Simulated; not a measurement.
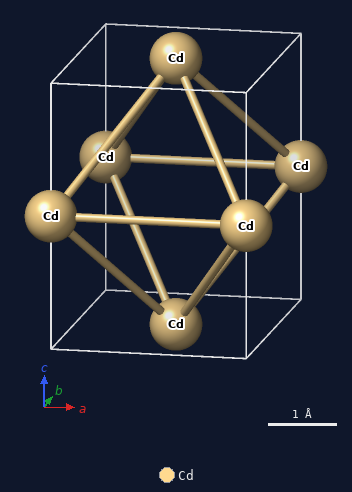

The structure (ball-and-stick view of the cell 2 times as large as that of the calculation, set on its symmetry axes, seen slightly off an axis).

## Single-point calculation of Cd

Cd (1 atom in the cell), computed with DFT, PBE, plane waves, PAW, no spin polarisation.

The structure was made by a generator, so it may or may not be a known phase.

## The input
```yaml
crystal:
  lattice:
    - [-1.4748337172, 1.9542690325, 2.0202603164]
    - [1.4748337172, -1.9542690325, 2.0202603164]
    - [1.4748337172, 1.9542690325, -2.0202603164]
  atoms:
    - { symbol: Cd, position: [0.5, 0.5, 0.0] }
  symmetry: { detect: false }
basis:
  ecutwfc: 420
kpoints:
  mp_grid: { grid: [16, 16, 16] }
hamiltonian:
  xc: pbe
scf:
  occupations: { method: gaussian, width: 0.1 }
output:
  forces: true
  eigenvalues: true
  stress: true
```

Run on 1 thread of Arm Neoverse V1, 24 GiB of memory available, shared host.

Launch command:
```bash
dft run input.yaml --threads 1 --pin off --max-ram 2560MiB --backend cpu --events-out ev --progress --plain --runs-dir out
```

## What the program printed
```
Engine: dft, aarch64-unknown-linux-gnu
Pseudopotentials: kind: paw
Pseudopotential: Cd, paw, valence charge 20, recommended cutoff 420 eV (normal), Cd.paw
Functional definition: PBE
  parameter kappa = 0.804
  parameter beta = 0.06672455060314922
  exchange = pbe_x(kappa = kappa, mu = beta*pi^2/3)
  correlation = pbe_c(beta = beta)
Crystal: 1 atoms, lattice volume = 23.291 Å³
Basis set: ecut = 420 eV, 453 PW (Γ), exchange–correlation on 48×48×48 points (8 copies of the dense FFT grid, shifted against one another)
Bands: 14, of which v1, the nominal top of the filled ones, is band 10 counted from 1 (9 counted from 0)
Symmetry: 1 space group operations
k-points: 2052 of 4096 (time reversal used)
Non-local potential: Cd, projectors of the file, l = 0: 3, l = 1: 2, l = 2: 2, l = 3: 1
PAW form: soft (Blöchl's): semilocal exchange-correlation on the pseudo side does not see the compensation charge
PAW one-centre angular grid: Cd, 590 points (default); XC on 64 Gauss nodes
Initial density: superposition of atomic densities (neutral atoms: chi_scale 0, normalization atom), corrected by the library's trained network
Initial wavefunctions: pseudopotential atomic-orbital guess
Functional: x = pbe(κ = 0.804, μ = 0.2195149727645171), c = pbe(β = 0.06672455060314922)
SCF iter   1: F=—  HF=-8254.453197 eV  |F-HF|=—  |Δ(HF+E_count)|=         —  Δρ=5.61e-4  dr2=7.08e-5  ethr=1.77e-3  ⟨swp⟩=5.3  Hψ=145306  notcnv=0
preconditioner: auto → none  [metal: Δε(μ)=0.019 eV  Ē_g=16.107 eV  σ=0.100 eV  W_gap=0.11  n_scr=8 (ndim 8)  ℏωp=26.7 eV  f_vac=0.000  D(μ)=0.30/eV (n_scr^D=0)  sad-step TF]
SCF iter   2: F=—  HF=-8254.453360 eV  |F-HF|=—  |Δ(HF+E_count)|=   1.62e-4  Δρ=3.63e-4  dr2=3.32e-5  ethr=3.54e-7  ⟨swp⟩=2.7  Hψ=64039  notcnv=0
SCF iter   3: F=—  HF=-8254.453357 eV  |F-HF|=—  |Δ(HF+E_count)|=   2.13e-6  Δρ=8.10e-5  dr2=1.45e-6  ethr=1.66e-7  ⟨swp⟩=2.5  Hψ=43326  notcnv=0
SCF iter   4: F=—  HF=-8254.453357 eV  |F-HF|=—  |Δ(HF+E_count)|=   2.54e-7  Δρ=5.41e-5  dr2=4.52e-7  ethr=7.23e-9  ⟨swp⟩=2.0  Hψ=47043  notcnv=0
iter 5 did not close the SCF: its close was put off for the readings that it lacked (scf_convergence_deferred on its scf_iter line)
SCF iter   5: F=-8254.453357 eV  HF=-8254.453357 eV  |F-HF|=5.84e-8  |Δ(HF+E_count)|=   1.26e-7  Δρ=1.88e-5  dr2=6.25e-8  ethr=2.26e-9  ⟨swp⟩=2.4  Hψ=41298  notcnv=0
SCF iter   6: F=-8254.453357 eV  HF=-8254.453357 eV  |F-HF|=2.51e-9  |Δ(HF+E_count)|=   2.11e-8  Δρ=3.67e-6  dr2=2.63e-9  ethr=3.12e-10  ⟨swp⟩=2.1  Hψ=96339  notcnv=0
SCF 1 converged in 6 iterations: F = -8254.453357 eV  dr2 = 2.63e-9
  greatest PAW one-centre occupation: 1.000 electrons in one spin orbital (limit 2), on the Cd atom at site 0 (counted from 0), in its partial waves of l = 0
```

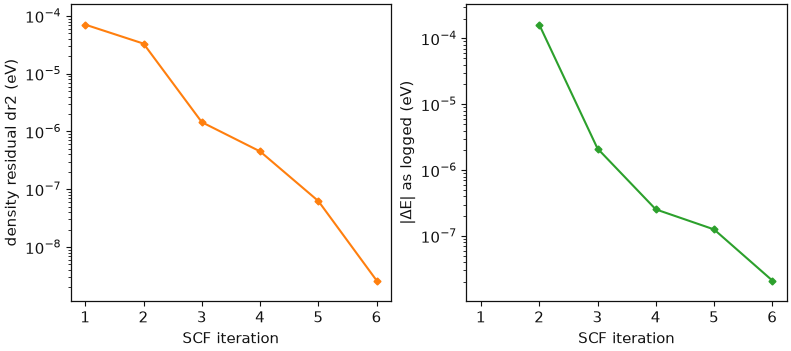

Convergence of the self-consistent field: density residual dr2 and size of the energy change against the SCF iteration. The residual falls at every step.

```
SCF converged after 6 iterations
Free energy (F): -8254.453357 eV
Harris-Foulkes:  -8254.453357 eV  (|F-HF|=2.51e-9)
Internal energy: -8254.451881 eV  (E = F + TS)
E sigma→0 (E₀):  -8254.452619 eV
Entropy (-TS):   -0.001476 eV (-1.476 meV/atom)
Fermi energy:    13.249463 eV
--- Per-component energies (eV) ---
  E_band       = -419.291131
  E_kinetic    = 504.590873
  E_local      = -3071.317439  (includes V_loc(G=0)·N_el)
  E_nonlocal   = 32.027614
  E_hartree    = 1437.886196
  E_xc         = -176.976018
  E_vxc        = -221.956986  (∫ρ·V_xc dr)
  E_paw        = -4082.089733  (= ΣΔE_a)
  E_vpaw       = -538.403702  (= ΣTr[D̂ρ^β])
  E_aug_tail   = 0.000013  (compensation charges beyond the density's cutoff)
  E_ewald      = -2898.573387
  E_smearing   = -0.001476  (= −TS)
  E_closure    = 0.000000  (closes the sum)
  Σ components = -8254.453357   (vs F -8254.453357, Δ=0.00e0)
--- Forces (eV/Å), atoms counted from 1 ---
  atom   1  Cd    -0.00000005     0.00000004    -0.00000000
  max |Σ_I F_I| component: 4.87e-8 eV/Å
--- Stress (GPa, compression-positive) ---
       -0.136058      -0.000000      -0.000000
       -0.000000      -0.240055      -0.000000
       -0.000000      -0.000000       0.333038
  P = ⅓ Tr σ = -0.0144 GPa (-0.144 kbar)
--- Band table (eV; the first three rows and the last of 2052) ---
  k-point 0: bands = ["-89.6597", "-50.7001", "-50.6987", "-50.6785", "3.8959", "4.0569", "4.5353", "4.5635", "4.8618", "4.9658", "24.1765", "24.1947", "28.1491", "28.6747"]
  k-point 1: bands = ["-89.6596", "-50.7004", "-50.6990", "-50.6802", "3.9153", "4.1017", "4.5238", "4.5464", "4.8505", "5.0742", "23.9863", "24.0196", "28.4318", "28.9147"]
  k-point 2: bands = ["-89.6591", "-50.7013", "-50.6998", "-50.6850", "3.9605", "4.2137", "4.4882", "4.5028", "4.8227", "5.4246", "23.5321", "23.5980", "27.6516", "28.6501"]
  k-point 2051: bands = ["-89.6569", "-50.7206", "-50.7203", "-50.6881", "3.5099", "3.8024", "5.0287", "5.0433", "5.1035", "14.3116", "14.9158", "16.0047", "19.3664", "22.4416"]
```

## Results in brief

| quantity | value |
| --- | --- |
| outcome | converged |
| space group (tolerance 0.01 Å) | Immm (71) |
| electrons treated | 20 |
| free energy | −8254.4534 eV |
| Fermi energy | 13.249 eV |
| gap on the k-point mesh | none (metallic) |
| pressure | −0.01 GPa |
| largest force (length of the vector) | under 0.001 eV/Å |
| wall time | 53 s |
| peak memory | 0.96 GiB |

Settings chosen away from the usual ones: kpoints.mp_grid.grid set to [16, 16, 16] (from [24, 24, 24]); crystal.symmetry set to {"detect": false}. These settings are looser than, or depart from, a standard set-up, so the numbers are not reference values for this system.
